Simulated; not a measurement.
## Single-point calculation of GdSe

The run: single-point calculation of GdSe (Fm-3m, 2 atoms in the cell). Method and program: DFT PBE+U, scalar-relativistic, plane waves, PAW, Ueff = 4 eV on Gd f, spin-polarised.

It belongs to a series of runs on one base structure; here: coarse mesh, to find the state of the open shells. Figures and captions count atoms from 1; the log counts them from 0 in places.

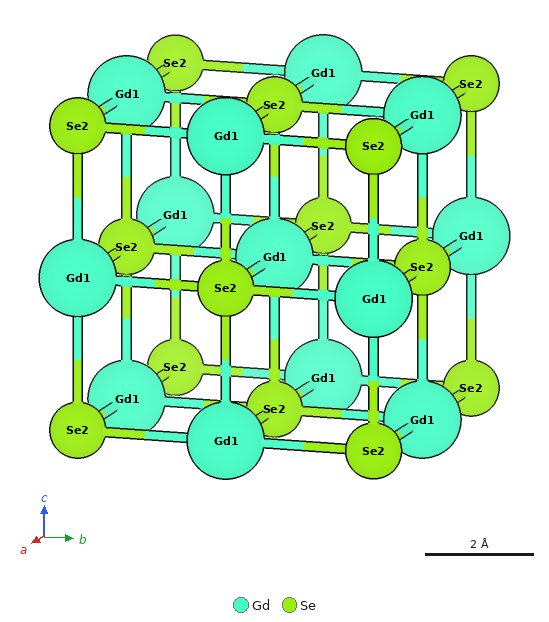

The structure (ball-and-stick view of the cell 4 times as large as that of the calculation, set on its symmetry axes, seen slightly off an axis; atoms are numbered from 1 in the order of the input). An atom can appear more than once, as a periodic image.

**Input**
```yaml
crystal:
  lattice:
    - [0.0, 2.8855003553, 2.8855003553]
    - [2.8855003553, 0.0, 2.8855003553]
    - [2.8855003553, 2.8855003553, 0.0]
  atoms:
    - { symbol: Gd, position: [0.5, 0.5, 0.5], spin: 7.0 }
    - { symbol: Se, position: [0.0, 0.0, 0.0] }
basis:
  ecutwfc: 420
  ecutrho_ratio: 4
kpoints:
  mp_grid: { grid: [4, 4, 4] }
hamiltonian:
  xc: pbe
  hubbard: { sites: [{ species: Gd, l: f, u_eff: 4.0 }] }
scf:
  occupations: { method: gaussian, width: 0.05 }
output:
  forces: true
  stress: true
  eigenvalues: true
  populations: true
  hubbard: { sites: [{ species: Gd, l: f }] }
magnetization:
  spin_polarized: true
```

Command:
```bash
dft run input.yaml --threads 4 --pin off --max-ram 9216MiB --backend cpu --events-out ev --progress --plain --runs-dir out
```

**The program's output**
```
Gd: projections on atomic orbitals take those of the free atom [Kr 4d10] 4f7 5s2 5p6 5d1 6s2, of charge +0.00 (hamiltonian.pseudopotentials.projection_atoms); the dataset's partial waves leave at most 2.5e-4 of an orbital's norm unspanned inside its sphere
Se: projections on atomic orbitals take those of the free atom [Ar] 3d10 4s2 4p4, of charge +0.00 (hamiltonian.pseudopotentials.projection_atoms); the dataset's partial waves leave at most 2.3e-6 of an orbital's norm unspanned inside its sphere
Engine: dft, aarch64-unknown-linux-gnu
Pseudopotentials: kind: paw
Pseudopotential: Gd, paw, valence charge 18, recommended cutoff 420 eV (normal), Gd.paw
Pseudopotential: Se, paw, valence charge 16, recommended cutoff 420 eV (normal), Se.paw
Functional definition: PBE
  parameter kappa = 0.804
  parameter beta = 0.06672455060314922
  exchange = pbe_x(kappa = kappa, mu = beta*pi^2/3)
  correlation = pbe_c(beta = beta)
Crystal: 2 atoms, lattice volume = 48.050 Å³
Basis set: ecut = 420 eV, 941 PW (Γ), exchange–correlation on 60×60×60 points (8 copies of the dense FFT grid, shifted against one another)
Bands: 25, of which v1, the nominal top of the filled ones, is band 17 counted from 1 (16 counted from 0)
Symmetry: 48 space group operations
Space group: Fm-3m (ITA 225), of the structure as read, at distance tolerance 3.6e-5 Å
Magnetic group: BNS 225.116 (UNI 1618), of the structure as read, at distance tolerance 3.6e-5 Å
k-points: 8 of 64
Non-local potential: Gd, projectors of the file, l = 0: 3, l = 1: 2, l = 2: 2, l = 3: 3
Non-local potential: Se, projectors of the file, l = 0: 2, l = 1: 2, l = 2: 3, l = 3: 1
PAW form: soft (Blöchl's): semilocal exchange-correlation on the pseudo side does not see the compensation charge
PAW one-centre angular grid: Gd, 590 points (default); XC on 64 Gauss nodes
PAW one-centre angular grid: Se, 590 points (default); XC on 64 Gauss nodes
Initial density: superposition of atomic densities (chi_scale 0.1, normalization cell, long waves kept (reshape's long-wave potential 0.00 eV rms))
Starting moments: Σ|m| = 7 μB on 1 of 2 sites
Initial wavefunctions: pseudopotential atomic-orbital guess
Functional: x = pbe(κ = 0.804, μ = 0.2195149727645171), c = pbe(β = 0.06672455060314922)
SCF iter   1: F=—  HF=-14805.939376 eV  |F-HF|=—  |Δ(HF+E_count)|=         —  Δρ=4.63e-2 (↑4.63e-2 ↓3.15e-2)  dr2=4.56e0  dr2_m=1.14e-1  M=6.917 μB ∫|m|=6.992 μB  β_m=0.30  ethr=3.10e-3  ⟨swp⟩=5.6  Hψ=1537  notcnv=0
Mixer restart at iter 1: flushing history
preconditioner: auto → none  [insulator: Δε(μ)=0.050 eV  Ē_g=12.903 eV  σ=0.050 eV  W_gap=0.52  n_scr=14 (ndim 8)  ℏωp=25.1 eV  f_vac=0.000  D(μ)=4.84/eV (n_scr^D=58)  ε∞_Penn≈4.8]
SCF iter   2: F=—  HF=-14804.388408 eV  |F-HF|=—  |Δ(HF+E_count)|=    1.55e0  Δρ=2.51e-2 (↑1.64e-2 ↓2.51e-2)  dr2=2.45e-1  dr2_m=1.03e-1  M=7.016 μB ∫|m|=7.069 μB  β_m=0.33  ethr=3.10e-3  ⟨swp⟩=3.1  Hψ=923  notcnv=0  defer=18
SCF iter   3: F=—  HF=-14804.415486 eV  |F-HF|=—  |Δ(HF+E_count)|=   2.71e-2  Δρ=1.93e-2 (↑1.23e-2 ↓1.93e-2)  dr2=8.76e-2  dr2_m=7.37e-2  M=7.054 μB ∫|m|=7.104 μB  β_m=0.66  ethr=7.20e-4  ⟨swp⟩=2.8  Hψ=728  notcnv=0  defer=20
SCF iter   4: F=—  HF=-14804.650709 eV  |F-HF|=—  |Δ(HF+E_count)|=   2.35e-1  Δρ=9.59e-3 (↑1.75e-3 ↓9.59e-3)  dr2=3.26e-2  dr2_m=1.01e-2  M=7.125 μB ∫|m|=7.191 μB  β_m=0.74  ethr=2.58e-4  ⟨swp⟩=3.2  Hψ=846  notcnv=0  defer=20
SCF iter   5: F=—  HF=-14804.734849 eV  |F-HF|=—  |Δ(HF+E_count)|=   8.41e-2  Δρ=1.78e-3 (↑1.78e-3 ↓1.46e-3)  dr2=3.12e-3  dr2_m=3.97e-4  M=7.125 μB ∫|m|=7.206 μB  β_m=0.74  ethr=9.58e-5  ⟨swp⟩=2.8  Hψ=794  notcnv=0  defer=20
SCF iter   6: F=—  HF=-14804.735218 eV  |F-HF|=—  |Δ(HF+E_count)|=   3.69e-4  Δρ=4.97e-4 (↑2.01e-4 ↓4.97e-4)  dr2=1.40e-4  dr2_m=3.05e-5  M=7.125 μB ∫|m|=7.207 μB  β_m=0.69  ethr=9.17e-6  ⟨swp⟩=2.1  Hψ=826  notcnv=0  defer=20
SCF iter   7: F=—  HF=-14804.735418 eV  |F-HF|=—  |Δ(HF+E_count)|=   2.00e-4  Δρ=1.39e-4 (↑1.09e-4 ↓1.39e-4)  dr2=1.86e-6  dr2_m=5.73e-6  M=7.125 μB ∫|m|=7.207 μB  β_m=0.80  ethr=4.13e-7  ⟨swp⟩=2.2  Hψ=679  notcnv=0  defer=20
SCF iter   8: F=—  HF=-14804.735481 eV  |F-HF|=—  |Δ(HF+E_count)|=   6.27e-5  Δρ=1.80e-5 (↑1.67e-5 ↓1.80e-5)  dr2=1.01e-7  dr2_m=9.81e-8  M=7.125 μB ∫|m|=7.207 μB  β_m=0.89  ethr=5.47e-9  ⟨swp⟩=2.5  Hψ=750  notcnv=0  defer=20
iter 9 met the thresholds in force, and the SCF goes on: an eigenvalue changes by 1.48 meV, over its tolerance of 0.50 meV (output.eigenvalues, Limitations)
SCF iter   9: F=-14804.735481 eV  HF=-14804.735481 eV  |F-HF|=3.37e-8  |Δ(HF+E_count)|=   3.58e-7  Δρ=1.17e-5 (↑3.29e-6 ↓1.17e-5)  dr2=5.07e-8  dr2_m=2.07e-8  M=7.125 μB ∫|m|=7.207 μB  β_m=0.95  ethr=2.94e-10  ⟨swp⟩=7.4  Hψ=2034  notcnv=0
SCF iter  10: F=-14804.735481 eV  HF=-14804.735481 eV  |F-HF|=1.86e-9  |Δ(HF+E_count)|=   9.43e-9  Δρ=2.56e-6 (↑7.30e-7 ↓2.56e-6)  dr2=2.12e-9  dr2_m=9.11e-10  M=7.125 μB ∫|m|=7.207 μB  ethr=1.49e-10  ⟨swp⟩=2.4  Hψ=1354  notcnv=0
SCF 1 converged in 10 iterations: F = -14804.735481 eV  dr2 = 2.12e-9
  greatest PAW one-centre occupation: 1.000 electrons in one spin orbital (limit 2), on the Se atom at site 1 (counted from 0), in its partial waves of l = 2
```

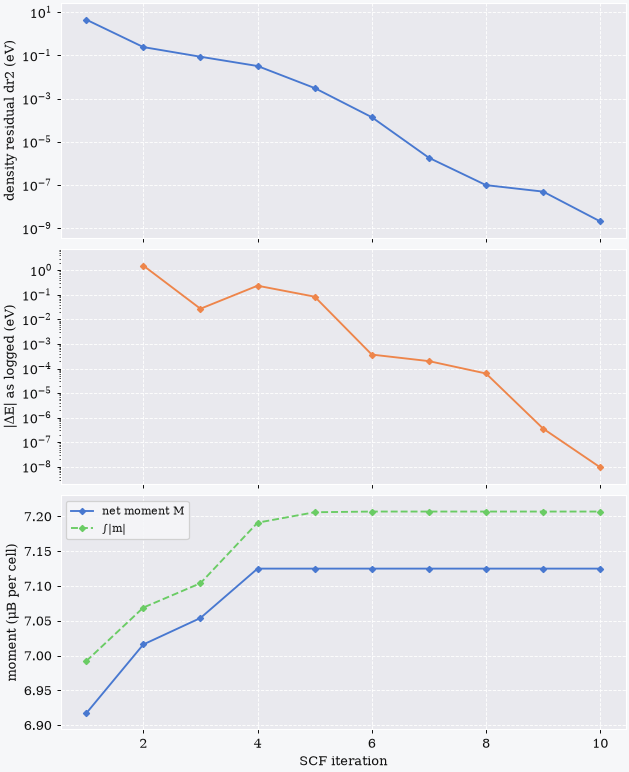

Convergence of the self-consistent field: density residual dr2, size of the energy change and magnetic moment against the SCF iteration. The residual falls at every step. The net moment goes from 6.9 to 7.1 μB per cell.

```
SCF converged after 10 iterations
an eigenvalue changed by more than its tolerance at an iteration that met the thresholds in force, so the SCF went on 1 time: the last check found none over its tolerance
Magnetization: 7.1250 μB (20.5625 up, 13.4375 down)
Absolute magnetization: 7.2037 μB (∫|ρ↑−ρ↓|, with the PAW one-centre terms)
Spin contamination: 0.0096 ħ² per cell (⟨S²⟩ above its minimum at these occupations)
Per-site moments (μB) at R_I (Å): [(7.020246222659798, 1.19026889656125), (-0.03782879254144769, 1.19026889656125)]
Free energy (F): -14804.735481 eV
Harris-Foulkes:  -14804.735481 eV  (|F-HF|=1.86e-9)
Internal energy: -14804.731678 eV  (E = F + TS)
E sigma→0 (E₀):  -14804.733580 eV
Entropy (-TS):   -0.003803 eV (-1.902 meV/atom)
Fermi energy:    14.303540 eV
--- Per-component energies (eV) ---
  E_band       = -333.971088
  E_kinetic    = 526.740933
  E_local      = -4143.190205  (includes V_loc(G=0)·N_el)
  E_nonlocal   = -310.049497
  E_hartree    = 1921.887266
  E_xc         = -340.650293
  E_vxc        = -355.415401  (∫ρ·V_xc dr)
  E_hubbard    = 0.129605  (on-site DFT+U / exact-exchange correction)
  E_vhub       = -13.856108  (the Hubbard potential's part of the band-sum identity)
  E_paw        = -8358.899054  (= ΣΔE_a)
  E_vpaw       = 118.027695  (= ΣTr[D̂ρ^β])
  E_aug_tail   = -0.000609  (compensation charges beyond the density's cutoff)
  E_ewald      = -4100.699825
  E_smearing   = -0.003803  (= −TS)
  E_closure    = -0.000000  (closes the sum)
  Σ components = -14804.735481   (vs F -14804.735481, Δ=0.00e0)
--- Forces (eV/Å), atoms counted from 1 ---
  atom   1  Gd     0.00000000    -0.00000000    -0.00000000
  atom   2  Se    -0.00000000     0.00000000     0.00000000
  max |Σ_I F_I| component: 6.75e-29 eV/Å
--- Stress (GPa, compression-positive) ---
        2.818735       0.000000       0.000000
       -0.000000       2.818735      -0.000000
        0.000000      -0.000000       2.818735
  P = ⅓ Tr σ = 2.8187 GPa (28.187 kbar)
--- Band table (eV; the first three rows and the last of 16) ---
  k-point 0 ↑: bands = ["-34.4116", "-34.4116", "-34.4003", "-34.4003", "-34.4003", "-31.7492", "-9.0806", "-9.0806", "-9.0806", "-0.5505", "6.5289", "6.5289", "6.5289", "6.6056", "6.6697", "6.6697", "6.6697", "11.7898", "11.7898", "11.7898", "14.0662", "14.0662", "14.0662", "14.8917", "14.8917"]
  k-point 1 ↑: bands = ["-34.4116", "-34.4116", "-34.4002", "-34.4002", "-34.4002", "-31.7425", "-9.2491", "-9.0908", "-9.0908", "-0.0292", "6.5431", "6.5770", "6.5770", "6.6255", "6.6437", "6.6437", "6.6710", "9.3034", "10.3801", "10.3801", "14.6384", "15.0907", "15.0907", "17.3898", "17.3898"]
  k-point 2 ↑: bands = ["-34.4117", "-34.4117", "-34.4002", "-34.4001", "-34.4001", "-31.7358", "-9.4072", "-9.1010", "-9.1010", "0.5481", "6.6123", "6.6123", "6.6304", "6.6452", "6.6452", "6.6722", "6.6834", "7.6762", "9.5555", "9.5555", "16.5267", "16.6666", "16.6666", "16.7611", "20.5171"]
  k-point 7 ↓: bands = ["-34.4195", "-34.4189", "-34.4074", "-34.4074", "-34.4072", "-28.6290", "-7.0324", "-7.0324", "-6.9798", "0.2767", "9.4608", "9.8938", "9.8938", "15.1832", "15.1832", "15.8216", "15.8216", "15.8354", "15.9229", "15.9284", "16.4930", "16.4930", "17.5523", "18.3141", "18.7943"]
Occupation matrices written to [file]
--- Löwdin populations: 2 sites ---
  site symbol       q [e]    m [muB]
     0     Gd     17.7745     7.1750
     1     Se     16.1640    -0.0473
  spilling = 0.001809 (of n_electrons = 34.000000)
--- Occupation matrices: 1 shell (run DFT+U table (all-electron-ortho-atomic); ε = 1.23e-3) ---
  Gd0 f_4F: site group Oh (m-3m)
  Gd0 f_4F up     Tr n = 6.9961  λ = 0.999 0.999 0.999 1.000 1.000 1.000 1.000  [7× z3 0.14 (T1u 0.43) T1u(0.43)]
  Gd0 f_4F dn     Tr n = 0.0615  λ = 0.004 0.007 0.007 0.007 0.012 0.012 0.012  [xyz 1.00 (A2u 1.00) A2u(1.00) | 3× z(x2-y2) 0.33 (T2u 1.00) T2u(1.00) | 3× z3 0.33 (T1u 1.00) T1u(1.00)]
  Tr n, λ and their labels are of the run-group-symmetrised matrices; stabiliser: 48 of 96 elements of G0×{1,Θ} (closed), max defect 4.1e-15 at τ = 2.6e-4
```

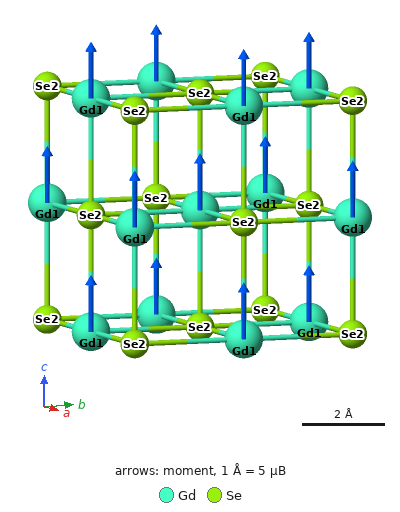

Magnetic moments of the sites as blue arrows (ball-and-stick view of the cell 4 times as large as that of the calculation, set on its symmetry axes, seen slightly off an axis; atoms are numbered from 1 in the order of the input); small moments hardly show. The run is collinear, so the axis drawn is arbitrary. Site moments: Gd1 (7.02 μB). They are counted near the atoms and needn't add up to the moment of the cell.

**Results in brief**

- outcome: converged
- space group (tolerance 0.01 Å): Fm-3m (225)
- electrons treated: 34
- free energy: −14804.7355 eV
- Fermi energy: 14.304 eV
- gap on the k-point mesh: none (metallic)
- net moment of the cell: 7.12 μB
- integrated absolute moment: 7.20 μB
- pressure: 2.82 GPa
- largest force (length of the vector): under 0.001 eV/Å
- hardware: 4 threads of Arm Neoverse V1, 24 GiB of memory available, shared host
- wall time: 1.8 s (CPU time 5 s)
- peak memory: 0.39 GiB

**Notes**

DFT+U on an f shell has many self-consistent states, and spin–orbit coupling is left out here.
